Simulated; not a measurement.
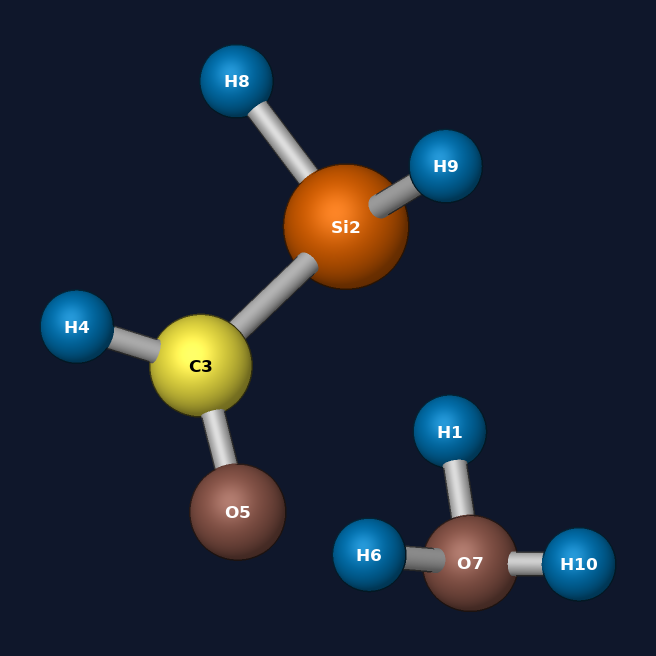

The questions are on Mulliken charges. The geometry was computed by a saddle-point search with PBE0-D4/def2-TZVP. Level of theory: RKS PBE0-D4/def2-TZVP.

List the Mulliken charges.

```csv
atom,value (e)
H1,0.29
Si2,−0.32
C3,0.06
H4,0.12
O5,−0.30
H6,0.35
O7,−0.50
H8,−0.03
H9,−0.02
H10,0.34
```

Mulliken values depend strongly on the basis set and can even reverse the polarity of a bond.

Cost: the PBE0-D4/def2-TZVP vibrational analysis behind this (10 atoms in its input) took 74 s of wall time on 4 threads of Arm Neoverse V2. The host was shared, so the time is rough. The program was a development build.
